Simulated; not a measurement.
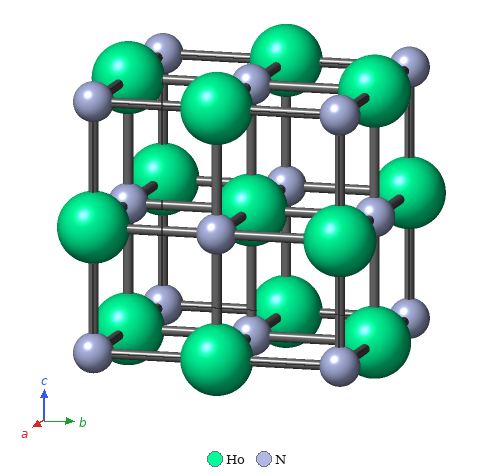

Ball-and-stick representation of a periodic structure, projected slightly off an axis. Thin lines show the conventional unit cell, with boundary atoms drawn in all their periodic places.

The cell is given by a = 5.04 Å, b = 5.04 Å, c = 5.04 Å, α = 90.00°, β = 90.00°, γ = 90.00°.

The bonds drawn are Ho–N up to 3.18 Å (cut-off distances).

Count the atoms and give the formula.

Answer. HoN. The cell holds 4 Ho, 4 N, counting shared atoms by their share.

What are the crystal system and the lattice centring?

Answer. Face-centred cubic.

Which atoms are bonded to Ho?

Answer. Six N in an octahedral arrangement at about 2.5 Å.

How do the bonded atoms link up through the crystal?

Answer. The bonds build a three-dimensional framework.

The cell started as a structure type known for this compound. The cell was then strained or its atoms displaced on purpose. It was the input of a calculation with the program.

At this level of theory the run's own cell isn't at rest (stretched, at -13 GPa), so its distances can differ from those at equilibrium, the more so the softer the solid.

Cost: the PBE+U single point behind this (2 atoms in its input) took 4.6 s on 2 threads of Arm Neoverse V2, with a peak memory of 0.37 GiB. Command: `dft run input.yaml --threads 2 --pin off --max-ram 2662MiB --backend cpu --events-out ev --progress --plain --runs-dir out`. The host was shared, so the time is rough. The program was a development build.
